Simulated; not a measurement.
# C₄H₁₀O (charge +1): single-point calculation

- system: C₄H₁₀O, charge +1, multiplicity 2
- method: HF/STO-3G, UHF

The geometry was optimised with HF/STO-3G.

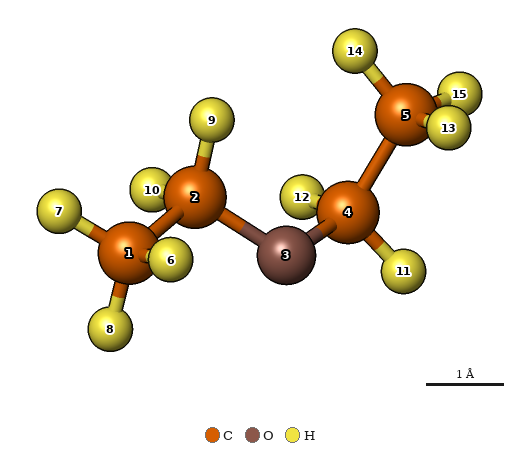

*The structure as given in the input (ball-and-stick view, seen at a tilt; atoms are numbered from 1 in the order of the input).*

Bond lengths as drawn: C–C 1.54 to 1.55 Å, C–H 1.08 to 1.10 Å and C–O 1.44 Å.

**Input**
```yaml
crystal:
  periodic: [false, false, false]
  atoms:
    - {symbol: C, position_ang: [-0.136261, 1.593284, -1.771060]}
    - {symbol: C, position_ang: [0.256357, 0.386483, -0.895236]}
    - {symbol: O, position_ang: [-0.855155, 0.079425, -0.039467]}
    - {symbol: C, position_ang: [-0.605769, -1.105014, 0.734050]}
    - {symbol: C, position_ang: [0.373705, -0.896998, 1.914642]}
    - {symbol: H, position_ang: [-0.367263, 2.451538, -1.147769]}
    - {symbol: H, position_ang: [0.682076, 1.854580, -2.435224]}
    - {symbol: H, position_ang: [-1.010202, 1.356521, -2.369851]}
    - {symbol: H, position_ang: [1.153655, 0.633386, -0.316406]}
    - {symbol: H, position_ang: [0.505243, -0.469629, -1.534437]}
    - {symbol: H, position_ang: [-1.578365, -1.405532, 1.135362]}
    - {symbol: H, position_ang: [-0.245169, -1.923076, 0.099275]}
    - {symbol: H, position_ang: [0.057190, -0.055174, 2.522622]}
    - {symbol: H, position_ang: [1.384834, -0.712539, 1.567609]}
    - {symbol: H, position_ang: [0.385144, -1.787245, 2.535890]}
basis:
  gaussian:
    orbitals: STO-3G
total_charge: 1
magnetization:
  spin_polarized: true
  initial_magnetization: 1
hamiltonian:
  xc: hf
```

Run on 1 thread of Arm Neoverse V2, 24 GiB of memory available, shared host.

Command:
```bash
dft run in.yaml --threads 1 --pin off --max-ram 3480MiB --events-out events.jsonl --progress --plain --runs-dir runs
```

**Log**
```
Functional definition: HF
  name "HF"
  exchange = exact_x
  correlation = 0
497 factors; integrals over basis functions are off by at most 4.2e-5 eV
mean field evaluation 1: about -6230.0310 eV, gradient 1.5e1 eV
mean field evaluation 2: about -6230.3501 eV, gradient 1.5e1 eV
mean field evaluation 4: about -6233.1146 eV, gradient 3.8e0 eV
mean field evaluation 8: about -6233.4991 eV, gradient 1.0e-1 eV
mean field -6233.49690963 eV, -229.0767862129 hartree, gradient 2.4e-5 eV, S^2 0.759396; 0 other end points of the search recorded, 0 dependent functions left out
reference -6233.49690963 eV, -229.0767862129 hartree; 21, 20 occupied and 14, 15 virtual orbitals, 497 factors
Total energy: -6233.49690963 eV, -229.0767862129 hartree
```

**Key numbers**

```json
{"quantity": "outcome", "value": "converged"}
{"quantity": "total energy", "value": "−229.076786 hartree"}
{"quantity": "basis functions", "value": "35"}
{"quantity": "⟨S²⟩", "value": "0.759"}
{"quantity": "SCF solution under orbital rotations", "value": "stable"}
{"quantity": "peak memory", "value": "0.081 GiB"}
```

Run time: the run behind this (15 atoms in its input) took 0.28 s on one thread of Arm Neoverse V2. The machine was shared, so the time is rough. The program was a development build.
